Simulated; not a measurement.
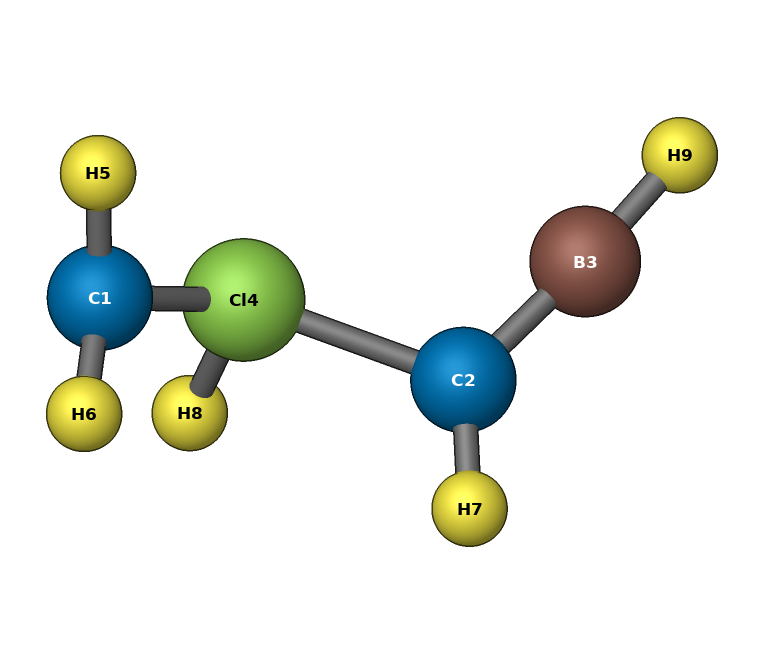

The questions are on Mulliken charges. Charge +1, singlet. The computed structure is the end point of a PBE0-D4/def2-TZVP optimisation. No frequency run is at hand to confirm it as a minimum. Method: RKS PBE0-D4/def2-TZVP.

Give the Mulliken charges atom by atom.

```json
{"atom": "C1", "value (e)": "−0.37"}
{"atom": "C2", "value (e)": "−0.27"}
{"atom": "B3", "value (e)": "0.08"}
{"atom": "Cl4", "value (e)": "0.40"}
{"atom": "H5", "value (e)": "0.22"}
{"atom": "H6", "value (e)": "0.22"}
{"atom": "H7", "value (e)": "0.24"}
{"atom": "H8", "value (e)": "0.32"}
{"atom": "H9", "value (e)": "0.17"}
```

Mulliken values depend strongly on the basis set and can even reverse the polarity of a bond.

Timing: the PBE0-D4/def2-TZVP run behind this (9 atoms in its input) took 29 s (wall time) on 2 threads of AMD EPYC 7B13. The host was shared, so the time is rough. The program was a development build.
